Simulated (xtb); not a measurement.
# C$_{4}$H$_{6}$AlN: calculation of the molecule and its ions

C$_{4}$H$_{6}$AlN, computed with GFN1-xTB (xtb 6.7.1).

The geometry was optimised with GFN2-xTB.

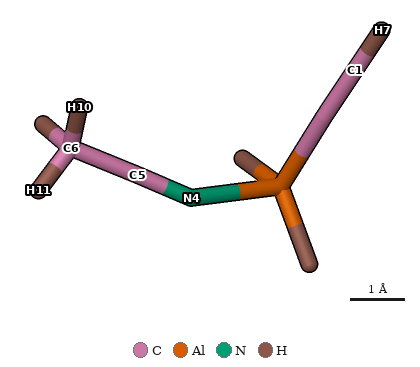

**Figure 1.** The structure (stick view, seen at a tilt; atoms are numbered from 1 in the order of the input). Sticks mark near contacts.

### Input file (struc.xyz)
```
12

C      2.24762200    -1.48328900     1.81952100
C      1.06586000    -1.27356900     1.64727100
Al    -0.87891200    -1.11252300     1.39894200
N     -0.82396800     0.50479100     0.22858300
C     -0.58215400     0.97028200    -0.79045100
C     -0.29348600     1.57183900    -2.04732900
H      3.27878800    -1.65714000     1.97229900
H     -1.55368700    -2.03488900     0.31818900
H     -1.80535000    -0.65216100     2.56216700
H      0.78598500     1.67410600    -2.15856700
H     -0.76076700     2.55491400    -2.10527400
H     -0.67993200     0.93764000    -2.84536000
```

Hardware: 1 thread of Intel Xeon @ 2.70GHz, 189 GiB of memory available, shared host.

Run as:
```bash
xtb struc.xyz --vipea --uhf 0 --acc 1 --gfn 2 > out.txt
```

### Output
```
* xtb version 6.7.1
   ID    Z sym.   atoms
    1    6 C      1, 2, 5, 6
    2   13 Al     3
    3    7 N      4
    4    1 H      7-12

           -------------------------------------------------
          |                Calculation Setup                |
           -------------------------------------------------

          program call               : xtb struc.xyz --vipea --uhf 0 --acc 1 --gfn 2
          coordinate file            : struc.xyz
          omp threads                :                     1

           -------------------------------------------------
          |                 G F N 1 - x T B                 |
           -------------------------------------------------

      * Hamiltonian:
        H0-scaling (s, p, d)           1.850000    2.250000    2.000000
        zeta-weighting                 0.000000
      * Dispersion:
        s8                             2.400000
        a1                             0.630000
        a2                             5.000000
        s9                             0.000000
      * Repulsion:
        kExp                           1.500000
        rExp                           1.000000
      * Coulomb:
        alpha                          2.000000
        third order                    atomic
        anisotropic                    false
      * Halogen bond correction:
        rad-scale                      1.300000
        damping                        0.440000

          ...................................................
          :                      SETUP                      :
          :.................................................:
          :  # basis functions                  42          :
          :  # atomic orbitals                  41          :
          :  # shells                           25          :
          :  # electrons                        30          :
          :  # halogen bonds                     0          :
          :  max. iterations                   250          :
          :  Hamiltonian                  GFN1-xTB          :
          :  restarted?                      false          :
          :  GBSA solvation                  false          :
          :  PC potential                    false          :
          :  electronic temp.          300.0000000     K    :
          :  accuracy                    1.0000000          :
          :  -> integral cutoff          0.2500000E+02      :
          :  -> integral neglect         0.1000000E-07      :
          :  -> SCF convergence          0.1000000E-05 Eh   :
          :  -> wf. convergence          0.2000000E-04 e    :
          :  Broyden damping             0.4000000          :
          :  net charge                          0          :
          :  unpaired electrons                  0          :
          ...................................................

 iter      E             dE          RMSdq      gap      omega  full diag
   1    -16.3029933 -0.163030E+02  0.823E+00    6.27       0.0  T
   2    -16.3812944 -0.783011E-01  0.497E+00    4.75       1.0  T
   3    -16.3668740  0.144204E-01  0.185E+00    3.58       1.0  T
   4    -16.3901857 -0.233117E-01  0.345E-01    3.27       1.0  T
   5    -16.3907241 -0.538391E-03  0.533E-02    3.56       1.0  T
   6    -16.3907421 -0.180281E-04  0.114E-02    3.61       2.5  T
   7    -16.3907428 -0.672584E-06  0.530E-03    3.61       5.4  T
   8    -16.3907429 -0.122831E-06  0.127E-03    3.62      22.8  T
   9    -16.3907429 -0.463150E-08  0.145E-04    3.62     199.5  T
  10    -16.3907429 -0.764899E-10  0.512E-05    3.62     563.9  T

   *** convergence criteria satisfied after 10 iterations ***

         #    Occupation            Energy/Eh            Energy/eV
      -------------------------------------------------------------
         1        2.0000           -0.8089234             -22.0119
       ...           ...                  ...                  ...
         9        2.0000           -0.5366537             -14.6031
        10        2.0000           -0.5341397             -14.5347
        11        2.0000           -0.4817297             -13.1085
        12        2.0000           -0.4291559             -11.6779
        13        2.0000           -0.4239071             -11.5351
        14        2.0000           -0.4231160             -11.5136
        15        2.0000           -0.4089858             -11.1291 (HOMO)
        16                         -0.2759923              -7.5101 (LUMO)
        17                         -0.2749028              -7.4805
        18                         -0.1911082              -5.2003
        19                         -0.1778809              -4.8404
        20                         -0.1749793              -4.7614
       ...                                ...                  ...
        41                          1.3034924              35.4698
      -------------------------------------------------------------
                  HL-Gap            0.1329935 Eh            3.6189 eV
             Fermi-level           -0.3424891 Eh           -9.3196 eV

 SCC (total)                   0 d,  0 h,  0 min,  0.021 sec
 SCC setup                      ...        0 min,  0.000 sec (  1.167%)
 Dispersion                     ...        0 min,  0.000 sec (  0.387%)
 classical contributions        ...        0 min,  0.000 sec (  0.229%)
 integral evaluation            ...        0 min,  0.005 sec ( 23.848%)
 iterations                     ...        0 min,  0.006 sec ( 28.020%)
 molecular gradient             ...        0 min,  0.009 sec ( 44.792%)
 printout                       ...        0 min,  0.000 sec (  1.434%)

         :::::::::::::::::::::::::::::::::::::::::::::::::::::
         ::                     SUMMARY                     ::
         :::::::::::::::::::::::::::::::::::::::::::::::::::::
         :: total energy             -16.081297865089 Eh    ::
         :: gradient norm              0.021224650501 Eh/a0 ::
         :: HOMO-LUMO gap              3.618938404587 eV    ::
         ::.................................................::
         :: SCC energy               -16.390742947083 Eh    ::
         :: -> electrostatic           0.025734292195 Eh    ::
         :: repulsion energy           0.313321837973 Eh    ::
         :: dispersion energy         -0.003876755980 Eh    ::
         :: halogen bond corr.         0.000000000000 Eh    ::
         :: add. restraining           0.000000000000 Eh    ::
         :: total charge              -0.000000000000 e     ::
         :::::::::::::::::::::::::::::::::::::::::::::::::::::

           -------------------------------------------------
          |        vertical delta SCC IP calculation        |
           -------------------------------------------------

 iter      E             dE          RMSdq      gap      omega  full diag
   1    -15.8631991 -0.158632E+02  0.129E+00    3.62       0.0  T
   2    -15.8459421  0.172570E-01  0.127E+00    4.42       1.0  T
   3    -15.8574913 -0.115492E-01  0.102E+00    4.60       1.0  T
   4    -15.8746336 -0.171423E-01  0.290E-01    5.02       1.0  T
   5    -15.8754233 -0.789653E-03  0.134E-01    5.13       1.0  T
   6    -15.8750896  0.333668E-03  0.131E-01    5.09       1.0  T
   7    -15.8754794 -0.389782E-03  0.111E-02    5.09       2.6  T
   8    -15.8754788  0.619596E-06  0.787E-03    5.09       3.7  T
   9    -15.8754797 -0.954737E-06  0.290E-03    5.09      10.0  T
  10    -15.8754796  0.100805E-06  0.313E-03    5.09       9.2  T
  11    -15.8754799 -0.262234E-06  0.440E-04    5.09      65.6  T
  12    -15.8754799  0.740258E-09  0.443E-04    5.09      65.2  T
  13    -15.8754799 -0.495149E-08  0.272E-05    5.09    1062.5  T
  14    -15.8754799  0.113278E-10  0.285E-05    5.09    1012.6  T
     SCC iter.                  ...        0 min,  0.008 sec
     gradient                   ...        0 min,  0.009 sec
------------------------------------------------------------------------
empirical IP shift (eV):    4.8455
delta SCC IP (eV):    9.1755
------------------------------------------------------------------------
           -------------------------------------------------
          |        vertical delta SCC EA calculation        |
           -------------------------------------------------

 iter      E             dE          RMSdq      gap      omega  full diag
   1    -16.4786353 -0.164786E+02  0.229E+00    0.04       0.0  T
   2    -16.3993257  0.793096E-01  0.252E+00    0.09       1.0  T
   3    -16.5164634 -0.117138E+00  0.132E+00    0.04       1.0  T
   4    -16.5275254 -0.110620E-01  0.668E-01    0.05       1.0  T
   5    -16.5337648 -0.623943E-02  0.194E-01    0.07       1.0  T
   6    -16.5336483  0.116496E-03  0.955E-02    0.08       1.0  T
   7    -16.5337769 -0.128603E-03  0.750E-02    0.07       1.0  T
   8    -16.5339189 -0.141978E-03  0.192E-02    0.07       1.5  T
   9    -16.5339260 -0.705195E-05  0.662E-03    0.07       4.4  T
  10    -16.5339268 -0.774847E-06  0.600E-04    0.07      48.1  T
  11    -16.5339268 -0.498722E-08  0.947E-05    0.07     304.8  T
  12    -16.5339268 -0.601617E-10  0.341E-05    0.07     847.2  T
     SCC iter.                  ...        0 min,  0.006 sec
     gradient                   ...        0 min,  0.009 sec
------------------------------------------------------------------------
empirical EA shift (eV):    4.8455
delta SCC EA (eV):   -0.9493
------------------------------------------------------------------------
           -------------------------------------------------
          |                Property Printout                |
           -------------------------------------------------

    * Orbital Energies and Occupations

         #    Occupation            Energy/Eh            Energy/eV
      -------------------------------------------------------------
         1        2.0000           -0.5504393             -14.9782
       ...           ...                  ...                  ...
         4        2.0000           -0.3960904             -10.7782
         5        2.0000           -0.3942886             -10.7291
         6        2.0000           -0.3937265             -10.7138
         7        2.0000           -0.3803637             -10.3502
         8        2.0000           -0.3413959              -9.2899
         9        2.0000           -0.2970132              -8.0821
        10        2.0000           -0.2890321              -7.8650
        11        2.0000           -0.2877348              -7.8297
        12        2.0000           -0.2617556              -7.1227
        13        2.0000           -0.2564477              -6.9783
        14        2.0000           -0.2536302              -6.9016
        15        2.0000           -0.2430262              -6.6131
        16        0.8063           -0.0233752              -0.6361 (HOMO)
        17        0.1937           -0.0206649              -0.5623 (LUMO)
        18        0.0000           -0.0094894              -0.2582
        19        0.0000           -0.0079752              -0.2170
        20                         -0.0027155              -0.0739
        21                          0.0568075               1.5458
        22                          0.0649419               1.7672
        23                          0.0666307               1.8131
        24                          0.0772508               2.1021
        25                          0.1397936               3.8040
        26                          0.1429139               3.8889
        27                          0.1556166               4.2345
       ...                                ...                  ...
        41                          1.5502838              42.1854
      -------------------------------------------------------------
                  HL-Gap            0.0027103 Eh            0.0738 eV
             Fermi-level           -0.0776104 Eh           -2.1119 eV

  Mulliken/CM5 charges         n(s)   n(p)   n(d)
     1C    -0.18881 -0.23913   1.086  3.103  0.000
     2C    -0.16099 -0.13332   1.224  2.937  0.000
     3Al    0.11944 -0.03781   1.179  1.363  0.339
     4N    -0.34737 -0.51267   1.535  3.813  0.000
     5C     0.01962  0.12939   0.995  2.986  0.000
     6C    -0.06580 -0.20548   0.986  3.080  0.000
     7H    -0.00717  0.04739   1.007  0.000  0.000
     8H    -0.19018 -0.11061   1.190  0.000  0.000
     9H    -0.18674 -0.10520   1.187  0.000  0.000
    10H     0.00800  0.06118   0.992  0.000  0.000
    11H    -0.00929  0.04379   1.009  0.000  0.000
    12H     0.00930  0.06248   0.991  0.000  0.000

Wiberg/Mayer (AO) data.
largest (>0.10) Wiberg bond orders for each atom

 ---------------------------------------------------------------------------
     #   Z sym  total        # sym  WBO       # sym  WBO       # sym  WBO
 ---------------------------------------------------------------------------
     1   6 C    3.922 --     2 C    2.730     7 H    0.971     3 Al   0.112
     2   6 C    3.826 --     1 C    2.730     3 Al   0.928
     3  13 Al   3.542 --     2 C    0.928     9 H    0.866     8 H    0.859
                             4 N    0.682     1 C    0.112
     4   7 N    3.092 --     5 C    2.240     3 Al   0.682
     5   6 C    3.503 --     4 N    2.240     6 C    1.056
     6   6 C    3.995 --     5 C    1.056    12 H    0.968    10 H    0.967
                            11 H    0.967
     7   1 H    0.999 --     1 C    0.971
     8   1 H    0.963 --     3 Al   0.859
     9   1 H    0.969 --     3 Al   0.866
    10   1 H    1.011 --     6 C    0.967
    11   1 H    1.016 --     6 C    0.967
    12   1 H    1.006 --     6 C    0.968
 ---------------------------------------------------------------------------

Topologies differ in total number of bonds
Writing topology from bond orders to xtbtopo.mol

 dipole moment from electron density (au)
     X       Y       Z
   0.6657   1.2368  -2.1198  total (Debye):    6.463

           -------------------------------------------------
          | TOTAL ENERGY              -16.224481677266 Eh   |
          | GRADIENT NORM               0.249014933717 Eh/α |
          | HOMO-LUMO GAP               0.073750946071 eV   |
           -------------------------------------------------

------------------------------------------------------------------------
------------------------------------------------------------------------
 total:
 *  cpu-time:     0 d,  0 h,  0 min,  0.077 sec
 * ratio c/w:     0.994 speedup
 SCF:
 *  cpu-time:     0 d,  0 h,  0 min,  0.063 sec
 * ratio c/w:     0.995 speedup
```

### Standard error
```
normal termination of xtb
```

### Summary

- outcome: converged
- electrons treated: 30
- total energy: −16.081298 hartree
- dispersion energy: −0.003877 hartree
- basis functions: 42
- peak memory: 0.07 GiB

### Notes

Settings noted for this run: method = gfn2-xtb; task = vipea; x = {"accuracy": 1}; geo = {"prev": "A"}.
